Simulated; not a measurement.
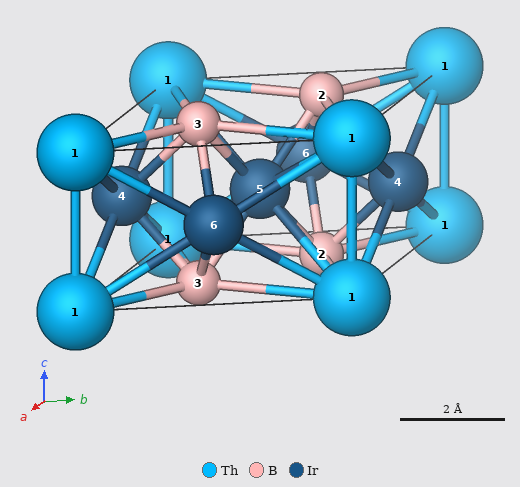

**Figure 1.** The starting structure (ball-and-stick view of the cell of the calculation, seen slightly off an axis; atoms are numbered from 1 in the order of the input). An atom can appear more than once, as a periodic image.

## ThIr3B2: geometry relaxation

ThIr3B2 (P6/mmm, 6 atoms in the cell), computed with DFT PBEsol, scalar-relativistic, plane waves, PAW, no spin polarisation.

The structure derives from an entry of the Crystallography Open Database. It belongs to a series of runs on one base structure; here: volume 13.688 Å³/atom. Figures and captions count atoms from 1; the log counts them from 0 in places.

Output
```
Engine: dft, aarch64-unknown-linux-gnu
Pseudopotentials: kind: paw
Pseudopotential: Th, paw, valence charge 12, recommended cutoff 420 eV (normal), Th.paw
Pseudopotential: B, paw, valence charge 3, recommended cutoff 420 eV (normal), B.paw
Pseudopotential: Ir, paw, valence charge 17, recommended cutoff 420 eV (normal), Ir.paw
Functional definition: PBEsol
  exchange = pbesol_x
  correlation = pbesol_c
Crystal: 6 atoms, lattice volume = 82.128 Å³
Basis set: ecut = 420 eV, 1601 PW (Γ), exchange–correlation on 80×80×48 points (8 copies of the dense FFT grid, shifted against one another)
Bands: 42, of which v1, the nominal top of the filled ones, is band 35 counted from 1 (34 counted from 0)
Symmetry: 24 space group operations
Space group: P6/mmm (ITA 191), of the structure as read, at distance tolerance 4.3e-5 Å
k-points: 42 of 360
Non-local potential: Th, projectors of the file, l = 0: 3, l = 1: 2, l = 2: 2, l = 3: 3
Non-local potential: B, projectors of the file, l = 0: 2, l = 1: 2, l = 2: 1
Non-local potential: Ir, projectors of the file, l = 0: 3, l = 1: 2, l = 2: 2, l = 3: 1
PAW form: soft (Blöchl's): semilocal exchange-correlation on the pseudo side does not see the compensation charge
PAW frozen core: Th, regenerated for the run's functional, and the local potential with it (the file was generated under x = pbe(κ = 0.804, μ = 0.2195149727645171), c = pbe(β = 0.06672455060314922))
PAW frozen core: B, regenerated for the run's functional, and the local potential with it (the file was generated under x = pbe(κ = 0.804, μ = 0.2195149727645171), c = pbe(β = 0.06672455060314922))
PAW frozen core: Ir, regenerated for the run's functional, and the local potential with it (the file was generated under x = pbe(κ = 0.804, μ = 0.2195149727645171), c = pbe(β = 0.06672455060314922))
PAW one-centre angular grid: Th, 590 points (default); XC on 64 Gauss nodes
PAW one-centre angular grid: B, 110 points (default); XC on 64 Gauss nodes
PAW one-centre angular grid: Ir, 590 points (default); XC on 64 Gauss nodes
Initial density: superposition of atomic densities (neutral atoms: chi_scale 0, normalization atom), corrected by the library's trained network
Initial wavefunctions: pseudopotential atomic-orbital guess
Functional: x = pbesol(κ = 0.804, μ = 0.12345679012345678), c = pbesol(β = 0.046)
SCF iter   1: F=—  HF=-48762.835466 eV  |F-HF|=—  |Δ(HF+E_count)|=         —  Δρ=7.47e-3  dr2=1.04e-1  ethr=1.77e-3  ⟨swp⟩=4.6  Hψ=6131  notcnv=0  defer=1
preconditioner: auto → Kerker (q_TF=auto, 2.650 Å⁻¹)  [metal: Δε(μ)=0.014 eV  Ē_g=8.148 eV  σ=0.050 eV  W_gap=0.16  n_scr=26 (ndim 8)  ℏωp=26.9 eV  f_vac=0.000  D(μ)=4.10/eV (n_scr^D=32)]
SCF iter   2: F=—  HF=-48762.826000 eV  |F-HF|=—  |Δ(HF+E_count)|=   9.47e-3  Δρ=3.00e-3  dr2=1.33e-2  ethr=1.50e-4  ⟨swp⟩=1.2  Hψ=2109  notcnv=0  defer=17
SCF iter   3: F=—  HF=-48762.824142 eV  |F-HF|=—  |Δ(HF+E_count)|=   1.86e-3  Δρ=9.60e-4  dr2=8.98e-4  ethr=1.92e-5  ⟨swp⟩=2.2  Hψ=2231  notcnv=0  defer=17
SCF iter   4: F=—  HF=-48762.823901 eV  |F-HF|=—  |Δ(HF+E_count)|=   2.41e-4  Δρ=1.55e-4  dr2=4.07e-5  ethr=1.30e-6  ⟨swp⟩=2.0  Hψ=2567  notcnv=0  defer=17
SCF iter   5: F=—  HF=-48762.823892 eV  |F-HF|=—  |Δ(HF+E_count)|=   9.34e-6  Δρ=6.43e-5  dr2=4.30e-6  ethr=5.90e-8  ⟨swp⟩=2.0  Hψ=2147  notcnv=0  defer=17
SCF iter   6: F=-48762.823891 eV  HF=-48762.823891 eV  |F-HF|=3.04e-8  |Δ(HF+E_count)|=   6.00e-7  Δρ=8.07e-6  dr2=6.66e-8  ethr=1.45e-10  ⟨swp⟩=8.9  Hψ=8543  notcnv=0
SCF 1 converged in 6 iterations: F = -48762.823891 eV  dr2 = 6.66e-8
  greatest PAW one-centre occupation: 1.000 electrons in one spin orbital (limit 2), on the Ir atom at site 5 (counted from 0), in its partial waves of l = 0
relax step   1: F+E_penalty+E_count = -48762.82389111 eV  Δ(F+E_penalty+E_count) = +0.000e0 eV  max|allowed force component| = 3.392e-17 eV/Å  Δτ_max = 0.0000 Å  P = -0.000 GPa  Ω = 82.128 Å³  fix = [volume]  reactions: volume -0.000 GPa  (6 SCF iters, dr2 threshold 1.00e-7 eV, accepted)
Initial density: handed on by an earlier stage of this run
Initial wavefunctions: pseudopotential atomic-orbital guess (no wavefunctions were taken with the density)
iter 1 solved again at ethr=9.57e-8 eV; its pass at ethr=3.10e-3 eV (dr2=6.61e-5 eV) is discarded
SCF iter   1: F=—  HF=-48762.823897 eV  |F-HF|=—  |Δ(HF+E_count)|=         —  Δρ=8.06e-6  dr2=6.85e-8  ethr=9.57e-8  ⟨swp⟩=4.0  Hψ=10807  notcnv=0
preconditioner: auto → Kerker (q_TF=auto, 2.650 Å⁻¹)  [metal: Δε(μ)=0.007 eV  Ē_g=8.180 eV  σ=0.050 eV  W_gap=0.08  n_scr=26 (ndim 8)  ℏωp=26.9 eV  f_vac=0.000  D(μ)=5.08/eV (n_scr^D=56)]
SCF iter   2: F=—  HF=-48762.823891 eV  |F-HF|=—  |Δ(HF+E_count)|=   6.18e-6  Δρ=5.22e-6  dr2=2.83e-8  ethr=9.93e-11  ⟨swp⟩=2.9  Hψ=3683  notcnv=0
SCF iter   3: F=—  HF=-48762.823891 eV  |F-HF|=—  |Δ(HF+E_count)|=   5.41e-9  Δρ=1.55e-6  dr2=2.55e-9  ethr=4.10e-11  ⟨swp⟩=2.1  Hψ=2479  notcnv=0
iter 4 did not close the SCF: its close was put off for the readings that it lacked (scf_convergence_deferred on its scf_iter line)
SCF iter   4: F=-48762.823891 eV  HF=-48762.823891 eV  |F-HF|=3.64e-11  |Δ(HF+E_count)|=  6.91e-10  Δρ=3.34e-7  dr2=7.30e-11  ethr=3.70e-12  ⟨swp⟩=2.0  Hψ=2512  notcnv=0
iter 5 did not close the SCF: its close was put off for the readings that it lacked (scf_convergence_deferred on its scf_iter line)
SCF iter   5: F=-48762.823891 eV  HF=-48762.823891 eV  |F-HF|=1.46e-11  |Δ(HF+E_count)|=  1.46e-11  Δρ=6.23e-8  dr2=2.73e-12  ethr=1.00e-12  ⟨swp⟩=1.0  Hψ=1764  notcnv=0
iter 6 did not close the SCF: its close was put off for the readings that it lacked (scf_convergence_deferred on its scf_iter line)
SCF iter   6: F=-48762.823891 eV  HF=-48762.823891 eV  |F-HF|=0.00e0  |Δ(HF+E_count)|=    0.00e0  Δρ=1.90e-8  dr2=2.16e-13  ethr=1.00e-12  ⟨swp⟩=1.0  Hψ=1764  notcnv=0
iter 7 did not close the SCF: its close was put off for the readings that it lacked (scf_convergence_deferred on its scf_iter line)
SCF iter   7: F=-48762.823891 eV  HF=-48762.823891 eV  |F-HF|=2.18e-11  |Δ(HF+E_count)|=  7.28e-12  Δρ=2.80e-9  dr2=9.53e-15  ethr=1.00e-12  ⟨swp⟩=1.0  Hψ=1764  notcnv=0
SCF iter   8: F=-48762.823891 eV  HF=-48762.823891 eV  |F-HF|=1.46e-11  |Δ(HF+E_count)|=  7.28e-12  Δρ=5.12e-10  dr2=3.45e-16  ethr=1.00e-12  ⟨swp⟩=1.3  Hψ=3709  notcnv=0
SCF 2 converged in 8 iterations: F = -48762.823891 eV  dr2 = 3.45e-16
relax step   2: F+E_penalty+E_count = -48762.82389113 eV  Δ(F+E_penalty+E_count) = -1.722e-8 eV  max|allowed force component| = 1.573e-16 eV/Å  Δτ_max = 0.0000 Å  P = +0.000 GPa  Ω = 82.128 Å³  fix = [volume]  reactions: volume +0.000 GPa  stress off target by 2.35e-2 GPa on what of the cell is left free  SCF on the basis re-selected at this cell (its energy is not comparable with the rows above)  (8 SCF iters)
```

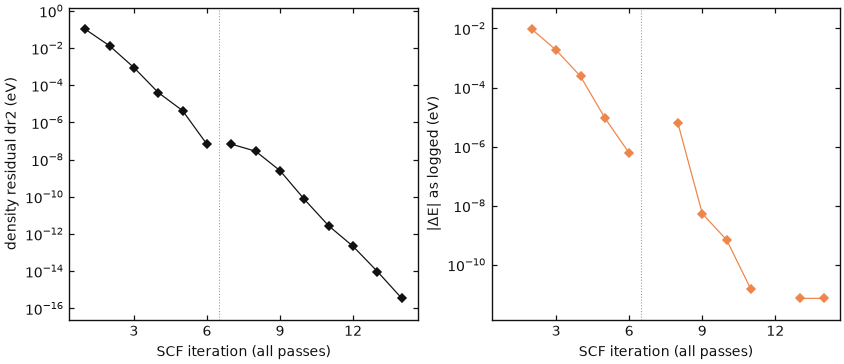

**Figure 2.** Convergence of the self-consistent field: density residual dr2 and size of the energy change against the SCF iteration. The dotted lines part the SCF passes of the relaxation: geometry steps, rejected trials and re-solves on a re-selected basis. The passes take 6 and 8 iterations.

```
basis re-selected at this cell: Δ(F+E_penalty+E_count) = -1.722e-8 eV, ΔP = +0.000 GPa vs the last step (what re-selecting the basis moved, of the pressure what is left beyond the Pulay correction that the steps carried, after the strain that the cell walked since its last selection, with what the two solves' SCF thresholds leave and, on support functions, any second-order correction that the steps lacked; it is no measure of the basis error at this ecutwfc). This SCF's stress stands 2.35e-2 GPa from its target on what of the cell is left free (relax.cell.stress_tol is 1.00e-1 GPa) and its largest allowed force component is 1.57e-16 eV/Å (relax.f_tol is 1.00e-2 eV/Å): within both
SCF converged after 8 iterations
Free energy (F): -48762.823891 eV
Harris-Foulkes:  -48762.823891 eV  (|F-HF|=1.46e-11)
Internal energy: -48762.817547 eV  (E = F + TS)
E sigma→0 (E₀):  -48762.820719 eV
Entropy (-TS):   -0.006344 eV (-1.057 meV/atom)
Fermi energy:    21.273543 eV
--- Per-component energies (eV) ---
  E_band       = -322.501852
  E_kinetic    = 2198.097778
  E_local      = -4754.093992  (includes V_loc(G=0)·N_el)
  E_nonlocal   = 410.595096
  E_hartree    = 1869.605702
  E_xc         = -1253.687422
  E_vxc        = -1158.726262  (∫ρ·V_xc dr)
  E_paw        = -39291.713789  (= ΣΔE_a)
  E_vpaw       = -757.586041  (= ΣTr[D̂ρ^β])
  E_aug_tail   = 0.000166  (compensation charges beyond the density's cutoff)
  E_ewald      = -7942.583689
  E_core_change = 0.962605  (= ΣΔE_core)
  E_smearing   = -0.006344  (= −TS)
  E_closure    = 0.000000  (closes the sum)
  Σ components = -48762.823891   (vs F -48762.823891, Δ=0.00e0)
--- Forces (eV/Å), atoms counted from 1 ---
  atom   1  Th     0.00000000     0.00000000     0.00000000
  atom   2  B      0.00000000     0.00000000     0.00000000
  atom   3  B     -0.00000000    -0.00000000     0.00000000
  atom   4  Ir     0.00000000     0.00000000     0.00000000
  atom   5  Ir     0.00000000     0.00000000     0.00000000
  atom   6  Ir     0.00000000     0.00000000     0.00000000
  max |Σ_I F_I| component: 5.55e-17 eV/Å
--- Stress (GPa, compression-positive) ---
       -0.011574       0.000000       0.000000
        0.000000      -0.011574       0.000000
        0.000000       0.000000       0.023648
  P = ⅓ Tr σ = 0.0002 GPa (0.002 kbar)
--- Band table (eV; the first three rows and the last of 42) ---
  k-point 0: bands = ["-71.2855", "-71.2524", "-71.2524", "-28.7201", "-28.2991", "-28.2991", "-28.1341", "-28.0670", "-28.0670", "-27.9607", "-27.9607", "-27.8343", "-17.9324", "3.8652", "3.8652", "5.4340", "9.0497", "13.4454", "13.4454", "14.3855", "14.4353", "14.7632", "15.3304", "16.2677", "16.2677", "17.7224", "17.7224", "19.1901", "19.1901", "20.0660", "20.0660", "20.2727", "20.6566", "20.6566", "21.2553", "21.6339", "22.4403", "22.6333", "22.6333", "23.7513", "23.8412", "23.8412"]
  k-point 1: bands = ["-71.2853", "-71.2522", "-71.2522", "-28.7193", "-28.2983", "-28.2983", "-28.1418", "-28.0741", "-28.0741", "-27.9602", "-27.9602", "-27.8338", "-17.9070", "3.8950", "3.8950", "5.0467", "9.2247", "13.4119", "13.6336", "13.6336", "14.7329", "15.4867", "15.6525", "16.3499", "16.3499", "17.4078", "17.4078", "19.2171", "19.2171", "19.7117", "19.7117", "20.1085", "21.0523", "21.1775", "21.1775", "21.9094", "22.4443", "22.6733", "22.6733", "23.7027", "23.7027", "23.8945"]
  k-point 2: bands = ["-71.2848", "-71.2517", "-71.2517", "-28.7172", "-28.2963", "-28.2963", "-28.1618", "-28.0925", "-28.0925", "-27.9586", "-27.9586", "-27.8325", "-17.8398", "3.9738", "3.9738", "4.1657", "9.7110", "12.5654", "14.1551", "14.1551", "14.5867", "16.3247", "16.5443", "16.5989", "16.5989", "16.7942", "16.7942", "19.2893", "19.2893", "19.3195", "19.3195", "19.7349", "20.5958", "21.2332", "21.2332", "22.4549", "22.5767", "23.2547", "23.2547", "23.2651", "23.2651", "24.2031"]
  k-point 41: bands = ["-71.2670", "-71.2670", "-71.2504", "-28.4759", "-28.4759", "-28.2162", "-28.1772", "-28.1772", "-28.1408", "-28.0323", "-27.9217", "-27.9217", "-17.6603", "2.4690", "4.2326", "4.2326", "12.3420", "12.3420", "13.8361", "13.8361", "15.2199", "16.1059", "16.1059", "16.6949", "16.7298", "16.8566", "16.8566", "18.8733", "18.8733", "19.3324", "19.3324", "19.4581", "20.3193", "20.3193", "20.5527", "20.7159", "21.8839", "23.3429", "23.3429", "23.9241", "24.1611", "24.7346"]
--- Relaxed structure (1 steps of the walk, 1 accepted, 1 SCFs on fresh bases) ---
  F+E_penalty+E_count = -48762.82389113 eV   max|allowed force component| = 1.573e-16 eV/Å   (the final SCF, on the basis selected at the relaxed cell)
  cell:  # Å, volume = 82.1277 Å³
    - [5.443329885408407, 1.0773500160530908e-10, 0.0]
    - [-2.721664942797505, 4.714061961888851, 0.0]
    - [0.0, 0.0, 3.2005867549]
  atoms:
    - { symbol: Th, position: [0.0, 0.0, 0.0] }
    - { symbol: B, position: [0.3333333333333333, 0.6666666666666667, 0.0] }
    - { symbol: B, position: [0.6666666666666667, 0.3333333333333333, 0.0] }
    - { symbol: Ir, position: [0.5, -1.6155871338926322e-27, 0.5] }
    - { symbol: Ir, position: [0.5, 0.5, 0.5] }
    - { symbol: Ir, position: [-5.551115123125783e-17, 0.5, 0.5] }
```

Trajectory as extended XYZ (Å, eV, eV/Å), 2 frames, from step=1 to step=2
```
6
Lattice="5.4433 0.0000 0.0000 -2.7217 4.7141 0.0000 0.0000 0.0000 3.2006" Properties=species:S:1:pos:R:3:forces:R:3 step=1 energy=-48762.82389 pressure_GPa=-0.00
Th    0.0000    0.0000    0.0000    0.0000   0.0000   0.0000
B     0.0000    3.1427    0.0000    0.0000   0.0000   0.0000
B     2.7217    1.5714    0.0000    0.0000   0.0000   0.0000
Ir    2.7217    0.0000    1.6003    0.0000   0.0000   0.0000
Ir    1.3608    2.3570    1.6003    0.0000   0.0000   0.0000
Ir   -1.3608    2.3570    1.6003    0.0000   0.0000   0.0000
6
Lattice="5.4433 0.0000 0.0000 -2.7217 4.7141 0.0000 0.0000 0.0000 3.2006" Properties=species:S:1:pos:R:3:forces:R:3 step=2 energy=-48762.82389 pressure_GPa=0.00
Th    0.0000    0.0000    0.0000    0.0000   0.0000   0.0000
B     0.0000    3.1427    0.0000    0.0000   0.0000   0.0000
B     2.7217    1.5714    0.0000    0.0000   0.0000   0.0000
Ir    2.7217    0.0000    1.6003    0.0000   0.0000   0.0000
Ir    1.3608    2.3570    1.6003    0.0000   0.0000   0.0000
Ir   -1.3608    2.3570    1.6003    0.0000   0.0000   0.0000
```

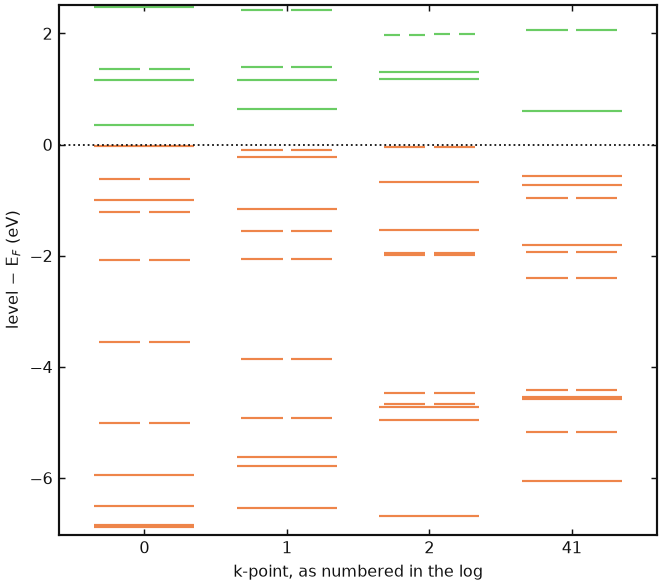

**Figure 3.** Kohn–Sham levels near the Fermi level (dotted) at the few k-points that the log prints; levels within 0.02 eV of each other stand side by side. The system is metallic on the full mesh.

The run was set up as follows.

Input
```yaml
crystal:
  lattice:
    - [5.4433298854, 1.0e-10, 0.0]
    - [-2.7216649428, 4.7140619619, 0.0]
    - [0.0, 0.0, 3.2005867549]
  atoms:
    - { symbol: Th, position: [0.0, 0.0, 0.0] }
    - { symbol: B, position: [0.3333333333, 0.6666666667, 0.0] }
    - { symbol: B, position: [0.6666666667, 0.3333333333, 0.0] }
    - { symbol: Ir, position: [0.5, 0.0, 0.5] }
    - { symbol: Ir, position: [0.5, 0.5, 0.5] }
    - { symbol: Ir, position: [0.0, 0.5, 0.5] }
basis:
  ecutwfc: 420
  ecutrho_ratio: 4
kpoints:
  mp_grid: { grid: [6, 6, 10] }
hamiltonian:
  xc: pbesol
scf:
  occupations: { method: gaussian, width: 0.05 }
output:
  forces: true
  stress: true
  eigenvalues: true
relax:
  f_tol: 0.01
  max_steps: 40
  cell: { stress_tol: 0.1, fix: [volume] }
```

Launch command:
```bash
dft run input.yaml --threads 4 --pin off --max-ram 8192MiB --backend cpu --events-out ev --progress --plain --runs-dir out
```

Results in brief

```tsv
quantity	value
outcome	converged
space group (tolerance 0.01 Å)	P6/mmm (191)
electrons treated	69
free energy	−48762.8239 eV
Fermi energy	21.274 eV
gap on the k-point mesh	none (metallic)
pressure	0.00 GPa
final volume	82.13 Å³
largest force (length of the vector) at the end	under 0.001 eV/Å
final cell	a = 5.443 Å, b = 5.443 Å, c = 3.201 Å, α = 90.00°, β = 90.00°, γ = 120.00°
hardware	4 threads of Arm Neoverse V1, 24 GiB of memory available, shared host
wall time	5.9 s (CPU time 22 s)
peak memory	0.51 GiB
```

Notes

Spin–orbit coupling is left out, which matters for Ir and Th.
